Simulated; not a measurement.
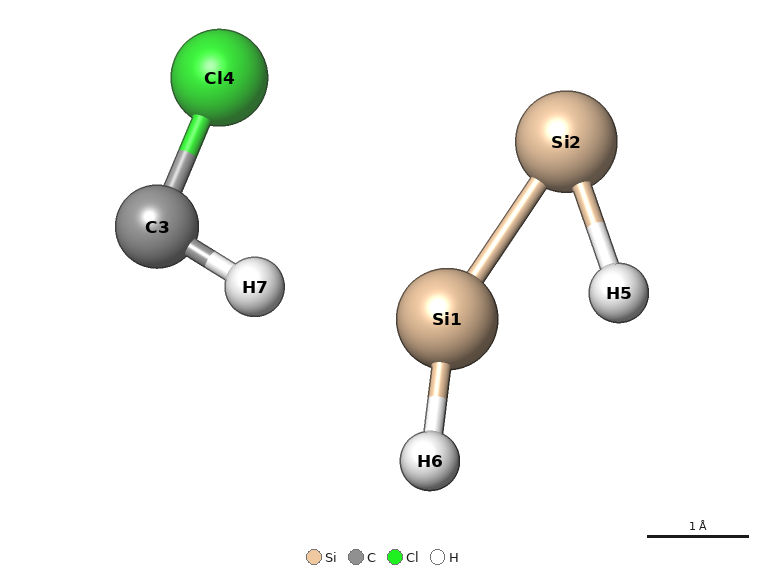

Computed geometry: PBE-D4/def2-SVP optimisation. No frequency run is at hand to confirm it as a minimum.

Give these bond angles: Si2–Si1–H6, Si1–Si2–H5, Cl4–C3–H7.

```csv
angle,degrees
Si2–Si1–H6,152.3
Si1–Si2–H5,51.7
Cl4–C3–H7,103.2
```

Time and hardware: the run behind this (7 atoms in its input) took 1.7 min (wall time) on 2 threads of Arm Neoverse V2. The host was shared, so the time is rough. The program was a development build.
